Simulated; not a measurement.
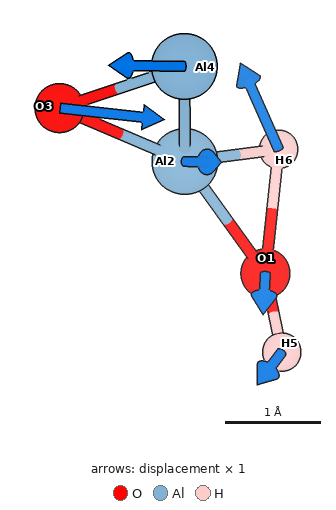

This is a relaxation of Al$_{2}$H$_{2}$O$_{2}$. The starting structure is drawn; blue arrows show the displacements, at their true length. The two geometries are superimposed by the best rigid fit.

A ball-and-stick model, seen from a free direction.

The run was meant to prepare an end point of a later path (hydrogen shift) calculation, from a guessed geometry; whether the relaxed structure still is that end point isn't judged here.

Theory: RKS PBE-D4/def2-SVP. (no spin polarisation; force threshold 0.02 eV/Å; at most 50 steps)

Question: Describe the change and its energy.

Answer: Over 11 geometry steps the energy falls by 105.0 kcal/mol. Largest force component: 2.7 eV/Å at the start, 0.01 eV/Å at the end. The atom that moves furthest after the best rigid fit is O3 (1.12 Å). Largest moves by element: O 1.12 Å, H 1.10 Å, Al 0.90 Å. Near-neighbour distances that change, for instance: O1–H6 1.317 → 2.794 Å, Al2–Al4 2.441 → 3.449 Å, O1–Al2 1.807 → 1.714 Å, Al2–O3 1.814 → 1.723 Å. Bonds break, among them: Al2–Al4 (2.44 → 3.45 Å). Among the angles between lasting bonds that change: Al2–O3–Al4 85.6° → 175.6°, O1–Al2–H6 45.5° → 115.9°, O1–Al2–O3 155.2° → 122.0°. Among other motions, groups turn about O1–Al2 by about 45°. Cost: 41 s on 1 thread of Intel(R) Xeon(R) Processor @ 2.50GHz (Skylake/Cascade Lake), on a shared host, peak memory 0.13 GiB.
